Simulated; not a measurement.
# Dielectric response of NaI (001) films, part 2 of 5

Wanted: ε of rocksalt NaI (001) by finite fields on slabs, and the band edges against the vacuum where run.

Plane-wave DFT, PBE, built-in PAW (the session's first sound run).

So far, gap on the k-mesh (eV): step 2 (relaxation, 6 atoms, units 3) 3.77.

### 3. The relaxed film, single point, 6 atoms, units 3

The film was relaxed beforehand; a single point on the relaxed positions gives its levels and potential.

input.yaml

```yaml
crystal:
  lattice:
    - [4.57498087, 0.0, 0.0]
    - [0.0, 4.57498087, 0.0]
    - [0.0, 0.0, 24.47]
  atoms:
    - { symbol: Na, position: [0.5, 0.5, 0.3705422747] }
    - { symbol: I, position: [0.0, 0.0, 0.3635838753] }
    - { symbol: Na, position: [0.0, 0.0, 0.5000000111] }
    - { symbol: I, position: [0.5, 0.5, 0.4999999712] }
    - { symbol: Na, position: [0.5, 0.5, 0.6294577674] }
    - { symbol: I, position: [0.0, 0.0, 0.6364161004] }
kpoints:
  mp_grid: { grid: [6, 6, 1] }
hamiltonian:
  xc: pbe
scf:
  occupations: { method: fixed }
  convergence: { dr2_threshold: 1.0e-09 }
efield:
  axis: 3
  dipole_correction: true
  ramp_position: 0.97
  ramp_width: 0.06
output:
  eigenvalues: true
  write_potential: true
  write_density: true
  volumetric_format: npy
```

Launch:

```console
$ dft run input.yaml --threads 4 --pin off --max-ram 12288MiB --backend cpu --events-out ev --progress --plain --runs-dir out
```

Numbers of over 12 decimals in the logs are rounded to 6 here.

The program printed:

```text
[...]
Crystal: 6 atoms, lattice volume = 512.168 Å³
Basis set: ecut = 420 eV, 10041 PW (Γ)
Bands: 47, of which v1, the nominal top of the filled ones, is band 39 counted from 1 (38 counted from 0)
Symmetry: 8 space group operations
k-points: 10 of 36
[...]
SCF iter   1: F=—  HF=-27005.421385 eV  |F-HF|=—  |Δ(HF+E_count)|=         —  Δρ=3.51e-4  dr2=2.13e-3  ethr=1.77e-3  p=0.000 e·Å  D=2.90e-7 V/Å  ΔV_dip=-0.00 eV  dr2_dipole=7.69e-10  V_vac-E_F(+/−)=6.13/6.13 eV  ⟨swp⟩=6.7  Hψ=1807  notcnv=0  defer=50
[...]
SCF iter   8: F=-27005.422466 eV  HF=-27005.422466 eV  |F-HF|=6.77e-10  |Δ(HF+E_count)|=   1.41e-8  Δρ=1.09e-7  dr2=1.34e-10  ethr=1.00e-12  p=0.000 e·Å  D=1.44e-6 V/Å  ΔV_dip=-0.00 eV  dr2_dipole=3.10e-11  V_vac-E_F(+/−)=6.02/6.02 eV  ⟨swp⟩=4.6  Hψ=1430  notcnv=0
SCF 1 converged in 8 iterations: F = -27005.422466 eV  dr2 = 1.34e-10
[...]
WARN: The output density's exchange-correlation potential varies sharply where the density is thin. Do not read a vacuum level from v_tot or v_xc, or from such a field of the output density. On a cell that repeats whose density bears no net charge and no dipole along the vacuum's axis use v_es (v_loc + v_h of the components); under efield.dipole_correction with no amplitude use v_es + v_field, which holds any externa [...]
SCF converged after 8 iterations
an eigenvalue changed by more than its tolerance at an iteration that met the thresholds in force, so the SCF went on 1 time: the last check found none over its tolerance
Free energy (F): -27005.422466 eV
[...]
Internal energy: -27005.422466 eV  (E = F + TS)
E sigma→0 (E₀):  -27005.422466 eV
Fermi energy:    -2.442125 eV
Dipole field:    D = -0.000003 V/Å  (p = -0.000009 e·Å, saw-weighted, corrected)
Work function:   Φ+ = 6.0183 eV   Φ− = 6.0182 eV
[...]
--- Band table (eV; the first three rows and the last of 10) ---
  k-point 0: bands = [... 35 lower, -2.5964, -2.5964, -2.4432, -2.4432, 1.3252, 1.9632, 2.3887, 3.2763, ... 4 higher]
  k-point 1: bands = [... 35 lower, -2.7407, -2.5669, -2.5242, -2.4421, 1.8479, 2.2667, 2.7468, 3.4190, ... 4 higher]
  k-point 2: bands = [... 35 lower, -2.6937, -2.6719, -2.5060, -2.4549, 2.6990, 2.8097, 3.0084, 3.7503, ... 4 higher]
  k-point 9: bands = [... 35 lower, -3.3025, -3.3025, -2.8002, -2.7079, 2.1589, 2.6245, 2.6512, 3.6025, ... 4 higher]
```

Elapsed: 8.2 s, on 4 threads of Arm Neoverse V2, shared host; peak memory 0.91 GiB; 30 s of CPU time.

Reading the cycles: dr2 is the Hartree energy of the density residual (eV), the measure of convergence; HF is the Harris–Foulkes estimate of the energy, which meets the free energy F at convergence.

Numbers from this step:

* dipole along the normal: -9.16e-6 e·Å

Running mean over 3.235 Å of the planar mean; the ramp of the sawtooth is left out. The electron's electrostatic potential energy less the highest filled level by z:

```
z (Å)  electron's electrostatic potential energy less the highest filled level (eV)
    3                                                                          6.02
    4                                                                          6.02
    5                                                                          6.01
    6                                                                          5.88
    7                                                                          4.58
    8                                                                          2.01
    9                                                                          1.34
   10                                                                          1.39
   11                                                                          1.32
   12                                                                          1.24
   13                                                                          1.30
   14                                                                          1.31
   15                                                                          1.34
   16                                                                          1.49
   17                                                                          3.35
   18                                                                          5.53
   19                                                                          5.99
   20                                                                          6.02
   21                                                                          6.02
```

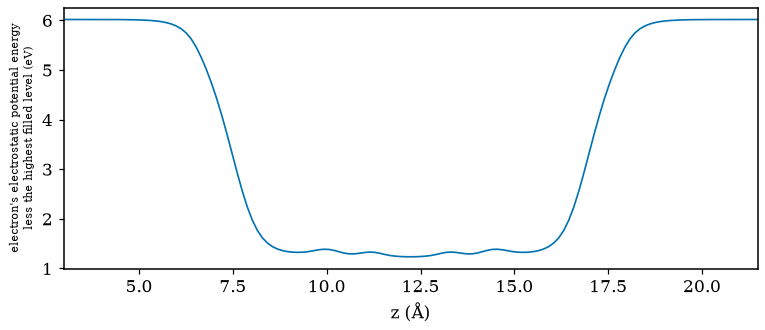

Electron's electrostatic potential energy less the highest filled level against z.

The gap is 3.77 eV, with the valence edge 6.02 eV and the conduction edge 2.25 eV under the upper vacuum level.

### 4. Atoms held, 6 atoms, units 3, field 0.05 V/Å

A sawtooth potential applies the field, turning back in the middle of the vacuum. With the dipole correction the typed value is the field outside the slab. The induced dipole is small, so the SCF threshold is tight.

input.yaml, as its differences from that of step 3:

```diff
@@ -18,3 +18,3 @@
   occupations: { method: fixed }
-  convergence: { dr2_threshold: 1.0e-09 }
+  convergence: { dr2_threshold: 1.0e-10 }
 efield:
@@ -24,4 +24,4 @@
   ramp_width: 0.06
+  amplitude: 0.05
 output:
-  eigenvalues: true
   write_potential: true
```

The program printed:

```text
[...]
Crystal: 6 atoms, lattice volume = 512.168 Å³
Basis set: ecut = 420 eV, 10041 PW (Γ)
Bands: 47, of which v1, the nominal top of the filled ones, is band 39 counted from 1 (38 counted from 0)
Symmetry: 8 space group operations
k-points: 10 of 36
[...]
SCF iter  11: F=-27005.423509 eV  HF=-27005.423509 eV  |F-HF|=5.09e-11  |Δ(HF+E_count)|=  5.46e-10  Δρ=6.55e-8  dr2=1.61e-11  ethr=1.00e-12  p=0.042 e·Å  D=1.47e-2 V/Å  ΔV_dip=-0.36 eV  dr2_dipole=1.90e-13  V_vac-E_F(+/−)=6.36/5.61 eV  ⟨swp⟩=19.1  Hψ=2490  notcnv=0
SCF 1 converged in 11 iterations: F = -27005.423509 eV  dr2 = 1.61e-11
[...]
SCF converged after 11 iterations
[...]
Free energy (F): -27005.423509 eV
[...]
Internal energy: -27005.423509 eV  (E = F + TS)
E sigma→0 (E₀):  -27005.423509 eV
Fermi energy:    -2.426900 eV
Dipole field:    D = 0.014740 V/Å  (p = 0.041720 e·Å, saw-weighted, corrected)
Work function:   not extracted (applied field tilts the vacuum); planar V_es + V_field profile in the machine report
[...]
--- Band table (eV; the first three rows and the last of 10) ---
  k-point 0: bands = [... 35 lower, -2.6058, -2.6058, -2.4324, -2.4324, 1.3197, 1.9652, 2.3893, 3.1749, ... 4 higher]
  k-point 1: bands = [... 35 lower, -2.7366, -2.5789, -2.5210, -2.4288, 1.8385, 2.2714, 2.7477, 3.3474, ... 4 higher]
  k-point 2: bands = [... 35 lower, -2.7165, -2.6471, -2.5320, -2.4281, 2.6695, 2.8300, 3.0128, 3.7164, ... 4 higher]
  k-point 9: bands = [... 35 lower, -3.2975, -3.2975, -2.8220, -2.6864, 2.1534, 2.6242, 2.6561, 3.6008, ... 4 higher]
```

The job ended after 7.7 s (4 threads; peak memory 0.89 GiB).

Numbers from this step:

```yaml
gap_on_the_k_mesh: 3.747 eV
dipole_along_the_normal: 0.04172 e·Å
```

The dipole is 0.0417 e·Å, and the gap on the mesh 3.747 eV.

### 5. Atoms held, 6 atoms, units 3, field -0.05 V/Å

input.yaml, as its differences from that of step 4:

```diff
@@ -24,3 +24,3 @@
   ramp_width: 0.06
-  amplitude: 0.05
+  amplitude: -0.05
 output:
```

The program printed:

```text
[...]
Crystal: 6 atoms, lattice volume = 512.168 Å³
Basis set: ecut = 420 eV, 10041 PW (Γ)
Bands: 47, of which v1, the nominal top of the filled ones, is band 39 counted from 1 (38 counted from 0)
Symmetry: 8 space group operations
k-points: 10 of 36
[...]
k-point 0: bands = [... 35 lower, -2.6058, -2.6058, -2.4324, -2.4324, 1.3197, 1.9652, 2.3893, 3.1749, ... 4 higher]
  k-point 1: bands = [... 35 lower, -2.7366, -2.5789, -2.5210, -2.4288, 1.8385, 2.2714, 2.7477, 3.3473, ... 4 higher]
  k-point 2: bands = [... 35 lower, -2.7165, -2.6471, -2.5320, -2.4281, 2.6695, 2.8300, 3.0128, 3.7164, ... 4 higher]
  k-point 9: bands = [... 35 lower, -3.2975, -3.2975, -2.8220, -2.6864, 2.1534, 2.6242, 2.6561, 3.6008, ... 4 higher]
[key lines of the parts left out:]
SCF converged after 11 iterations
Free energy (F): -27005.423509 eV
Fermi energy:    -2.426894 eV
Dipole field:    D = -0.014739 V/Å  (p = -0.041718 e·Å, saw-weighted, corrected)
```

The job ended after 8 s (4 threads; peak memory 0.89 GiB; 29 s of CPU time).

The dipole is -0.0417 e·Å, and the gap on the mesh 3.747 eV.

### 6. Response with the atoms held, 6 atoms, units 3

This step: plane-wave DFT, PBE, built-in PAW; response to a field along the normal, atoms held.

The two fields give this film's response with the atoms held: the electronic part.

Numbers from this step:

```
equivalent conductor thickness p/(ε₀AE) : 7.214 Å
distance between the outer atoms        : 6.676 Å
thickness                               : 9.705 Å
```

Local field over the applied field, running mean. From the potentials at -0.05 and 0.05 V/Å; running mean over 3.235 Å, taken twice. Local field over applied field against z:

```
z (Å)  local field over applied field
    4                           0.990
    5                           0.957
    6                           0.853
    7                           0.678
    8                           0.486
    9                           0.352
   10                           0.298
   11                           0.294
   12                           0.298
   13                           0.297
   14                           0.293
   15                           0.317
   16                           0.413
   17                           0.585
   18                           0.778
   19                           0.918
   20                           0.982
```

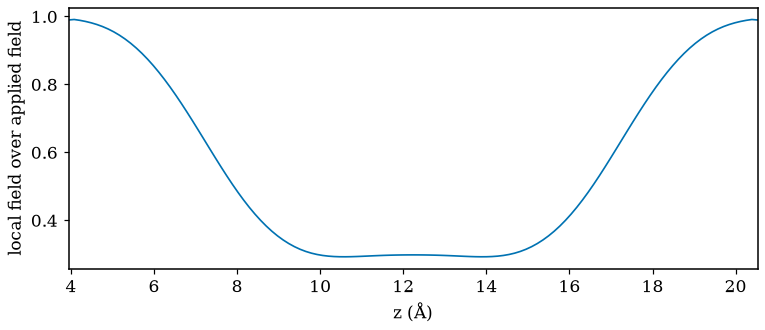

Local field over applied field, plotted against z.

The induced electron density oscillates, so the rows of the table below give means over windows of 2 Å about each position, cut where the curve ends. Its maxima inside the range that stand out by 2 % of the span (Å: e/Å³ per V/Å): 7.7: 0.00316, 11.3: 0.00161, 14.5: 0.00183. Its minima: 9.9: -0.00183, 13.2: -0.00161, 16.7: -0.00316.

Electrons, planar mean, per unit field. The induced electron density by z; means over each step:

```
z (Å)  induced electron density (e/Å³ per V/Å)
    4                                   1.6e-5
    6                                   5.1e-4
    8                                  0.00189
   10                                  -7.7e-4
   12                                   3.5e-4
   14                                   2.3e-4
   16                                 -0.00116
   18                                 -0.00104
   20                                  -3.3e-5
```

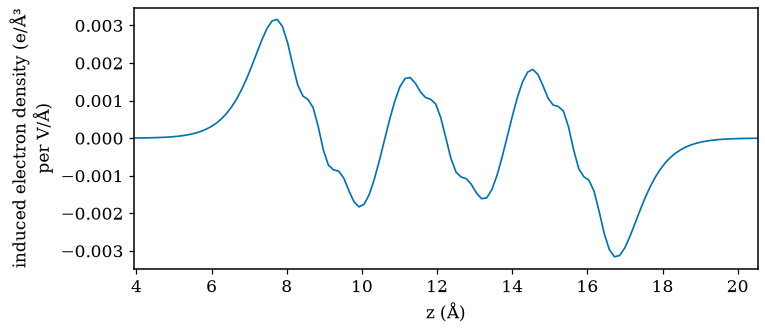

Induced electron density against z.

By hand: between -0.05 and 0.05 V/Å the dipole changes by 0.08344 e·Å, a slope of 0.8344 e·Å²/V. A perfect conductor of thickness t has p = ε₀AEt, so t = 180.95 × 0.8344 / 20.930 = 7.21 Å (e/ε₀ = 180.95 V·Å, A in Å²).

The induced dipole is that of a conductor 7.21 Å thick.

### 7. Relaxing in the field, 6 atoms, field 0.05 V/Å

This step: plane-wave DFT, PBE, built-in PAW.

Now the atoms may follow the field. A weak field makes forces of meV/Å to tens of meV/Å, so the force tolerance is set well below the usual one.

input.yaml, as its differences from that of step 5:

```diff
@@ -24,3 +24,6 @@
   ramp_width: 0.06
-  amplitude: -0.05
+  amplitude: 0.05
+relax:
+  f_tol: 0.0006
+  max_steps: 70
 output:
```

The program printed:

```text
[...]
Crystal: 6 atoms, lattice volume = 512.168 Å³
Basis set: ecut = 420 eV, 10041 PW (Γ), exchange–correlation on 64×64×360 points (8 copies of the dense FFT grid, shifted against one another)
Bands: 47, of which v1, the nominal top of the filled ones, is band 39 counted from 1 (38 counted from 0)
Symmetry: 8 space group operations
k-points: 10 of 36
[...]
SCF iter  11: F=-27005.423432 eV  HF=-27005.423432 eV  |F-HF|=3.86e-10  |Δ(HF+E_count)|=  6.48e-10  Δρ=6.49e-8  dr2=1.60e-11  ethr=1.00e-12  p=0.042 e·Å  D=1.47e-2 V/Å  ΔV_dip=-0.36 eV  dr2_dipole=2.15e-13  V_vac-E_F(+/−)=6.36/5.61 eV  ⟨swp⟩=7.0  Hψ=2359  notcnv=0
SCF 1 converged in 11 iterations: F = -27005.423432 eV  dr2 = 1.60e-11
[...]
relax step   1: F+E_penalty+E_count = -27005.42343165 eV  Δ(F+E_penalty+E_count) = +0.000e0 eV  max|allowed force component| = 1.953e-2 eV/Å  Δτ_max = 0.0000 Å  (11 SCF iters, accepted)
[...]
SCF iter   7: F=-27005.423713 eV  HF=-27005.423713 eV  |F-HF|=2.95e-10  |Δ(HF+E_count)|=   3.77e-9  Δρ=1.04e-7  dr2=4.10e-11  ethr=1.00e-12  p=0.050 e·Å  D=1.75e-2 V/Å  ΔV_dip=-0.43 eV  dr2_dipole=5.31e-13  V_vac-E_F(+/−)=6.34/5.65 eV  ⟨swp⟩=5.0  Hψ=2429  notcnv=0
SCF 2 converged in 7 iterations: F = -27005.423713 eV  dr2 = 4.10e-11
[...]
relax step   2: F+E_penalty+E_count = -27005.42371296 eV  Δ(F+E_penalty+E_count) = -2.813e-4 eV  max|allowed force component| = 8.925e-3 eV/Å  Δτ_max = 0.0079 Å  (7 SCF iters, accepted)
SCF iter   1: F=—  HF=-27005.423680 eV  |F-HF|=—  |Δ(HF+E_count)|=         —  Δρ=4.21e-5  dr2=7.32e-5  ethr=6.71e-7  p=0.050 e·Å  D=1.75e-2 V/Å  ΔV_dip=-0.43 eV  dr2_dipole=4.23e-5  V_vac-E_F(+/−)=6.34/5.65 eV  ⟨swp⟩=5.2  Hψ=869  notcnv=0  defer=60
[...]
SCF iter   7: F=-27005.423769 eV  HF=-27005.423769 eV  |F-HF|=2.18e-11  |Δ(HF+E_count)|=   2.82e-9  Δρ=6.11e-8  dr2=1.54e-11  ethr=1.00e-12  p=0.055 e·Å  D=1.93e-2 V/Å  ΔV_dip=-0.47 eV  dr2_dipole=5.93e-14  V_vac-E_F(+/−)=6.32/5.68 eV  ⟨swp⟩=5.0  Hψ=2402  notcnv=0
SCF 3 converged in 7 iterations: F = -27005.423769 eV  dr2 = 1.54e-11
relax step   3: F+E_penalty+E_count = -27005.42376930 eV  Δ(F+E_penalty+E_count) = -5.634e-5 eV  max|allowed force component| = 1.396e-3 eV/Å  Δτ_max = 0.0048 Å  (7 SCF iters, accepted)
[...]
relax step   4: F+E_penalty+E_count = -27005.42377114 eV  Δ(F+E_penalty+E_count) = -1.843e-6 eV  max|allowed force component| = 6.204e-4 eV/Å  Δτ_max = 0.0008 Å  (6 SCF iters, accepted)
[...]
relax step   5: F+E_penalty+E_count = -27005.42377098 eV  Δ(F+E_penalty+E_count) = +1.610e-7 eV  max|allowed force component| = 7.589e-4 eV/Å  Δτ_max = 0.0009 Å  (6 SCF iters, rejected (line search))
SCF iter   1: F=—  HF=-27005.423772 eV  |F-HF|=—  |Δ(HF+E_count)|=         —  Δρ=4.75e-6  dr2=6.56e-7  ethr=4.39e-9  p=0.054 e·Å  D=1.91e-2 V/Å  ΔV_dip=-0.47 eV  dr2_dipole=4.38e-7  V_vac-E_F(+/−)=6.33/5.68 eV  ⟨swp⟩=3.3  Hψ=951  notcnv=0  defer=60
[...]
SCF iter   5: F=-27005.423771 eV  HF=-27005.423771 eV  |F-HF|=6.84e-10  |Δ(HF+E_count)|=   2.44e-9  Δρ=1.60e-7  dr2=9.71e-11  ethr=1.00e-12  p=0.055 e·Å  D=1.93e-2 V/Å  ΔV_dip=-0.47 eV  dr2_dipole=7.80e-14  V_vac-E_F(+/−)=6.32/5.68 eV  ⟨swp⟩=5.0  Hψ=2309  notcnv=0
SCF 6 converged in 5 iterations: F = -27005.423771 eV  dr2 = 9.71e-11
relax step   6: F+E_penalty+E_count = -27005.42377146 eV  Δ(F+E_penalty+E_count) = -3.228e-7 eV  max|allowed force component| = 2.889e-4 eV/Å  Δτ_max = 0.0004 Å  (5 SCF iters, accepted)
NSCF: frozen V_eff on 10 k-points
[...]
SCF converged after 5 iterations
[...]
Free energy (F): -27005.423771 eV
[...]
Internal energy: -27005.423771 eV  (E = F + TS)
E sigma→0 (E₀):  -27005.423771 eV
Fermi energy:    -2.442530 eV
Dipole field:    D = 0.019310 V/Å  (p = 0.054656 e·Å, saw-weighted, corrected)
Work function:   not extracted (applied field tilts the vacuum); planar V_es + V_field profile in the machine report
[...]
--- Forces (eV/Å), atoms counted from 1 ---
  atom   1  Na    -0.00000000     0.00000000    -0.00016239
  atom   2  I     -0.00000000     0.00000000     0.00002651
  atom   3  Na    -0.00000000     0.00000000     0.00028723
  atom   4  I      0.00000000     0.00000000    -0.00003688
  atom   5  Na     0.00000000     0.00000000    -0.00017075
  atom   6  I     -0.00000000     0.00000000     0.00004623
  max |Σ_I F_I| component: 1.00e-5 eV/Å
--- Band table (eV; the first three rows and the last of 10) ---
  k-point 0: bands = [... 35 lower, -2.5974, -2.5974, -2.4441, -2.4441, 1.3213, 1.9605, 2.3840, 3.2189, ... 4 higher]
  k-point 1: bands = [... 35 lower, -2.7423, -2.5681, -2.5253, -2.4425, 1.8430, 2.2654, 2.7429, 3.3816, ... 4 higher]
  k-point 2: bands = [... 35 lower, -2.6987, -2.6692, -2.5087, -2.4531, 2.6916, 2.8106, 3.0070, 3.7368, ... 4 higher]
  k-point 9: bands = [... 35 lower, -3.3047, -3.3047, -2.8003, -2.7060, 2.1567, 2.6179, 2.6487, 3.6002, ... 4 higher]
--- Relaxed structure (6 steps of the walk, 5 accepted, 0 SCFs on fresh bases) ---
  F+E_penalty+E_count = -27005.42377146 eV   max|allowed force component| = 2.889e-4 eV/Å
  atoms:
    - { symbol: Na, position: [0.500000, 0.500000, 0.370699] }
    - { symbol: I, position: [0, 0.0, 0.363035] }
    - { symbol: Na, position: [0, 0.0, 0.500184] }
    - { symbol: I, position: [0.500000, 0.500000, 0.499952] }
    - { symbol: Na, position: [0.500000, 0.500000, 0.629905] }
    - { symbol: I, position: [0, 0.0, 0.636226] }
```

Elapsed: 25 s, on 4 threads; peak memory 0.86 GiB; 93 s of CPU time.

The steps of the relaxation:

```
step  energy less that of the first step (eV)  largest force component (eV/Å)
   1                                   0.0000                          0.0195
   2                                  -0.0003                          0.0089
   3                                  -0.0003                          0.0014
   4                                  -0.0003                          0.0006
   5                                  -0.0003                          0.0008
   6                                  -0.0003                          0.0003
```

Relaxation step 5 was tried and not accepted.

The run keeps the 8 symmetry operations that it works with, so distortions that break them were not tested.

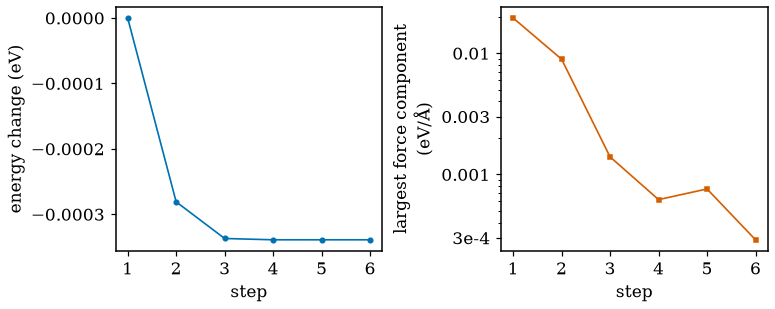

Energy and largest force along the relaxation.

The atoms that moved most (Å):

```
atom     dx     dy      dz  length
  I2  0.000  0.000  -0.013   0.013
 Na5  0.000  0.000   0.011   0.011
```

The relaxed structure:

```xyz
6
Lattice="4.5750 0.0000 0.0000 0.0000 4.5750 0.0000 0.0000 0.0000 24.4700" Properties=species:S:1:pos:R:3
Na    2.2875    2.2875    9.0710
I     0.0000    0.0000    8.8835
Na    0.0000    0.0000   12.2395
I     2.2875    2.2875   12.2338
Na    2.2875    2.2875   15.4138
I     0.0000    0.0000   15.5684
```

This step gave:

```yaml
gap_on_the_k_mesh: 3.764 eV
dipole_along_the_normal: 0.05466 e·Å
```

The relaxation took 6 steps and lowered the energy by 3.4e-4 eV; the largest force on the free atoms ends at 2.9e-4 eV/Å.

The dipole is 0.0547 e·Å, and the gap on the mesh 3.764 eV.

[end of part 2 of 5]

[Logs are printed without paths, hosts, clocks, repeated set-up lines and the standing remarks that a program may print on its own settings, such as how far it seeks lower states.]

[Hosts, paths, dates, database ids (printed as entryN), source tags and the programs' standing remarks are cut or masked in the printed files.]

[Maps of the electrostatic potential energy from the program leave out the sawtooth potential of an applied field or a dipole correction, so their vacuum need not be flat; planar profiles and work functions include it.]
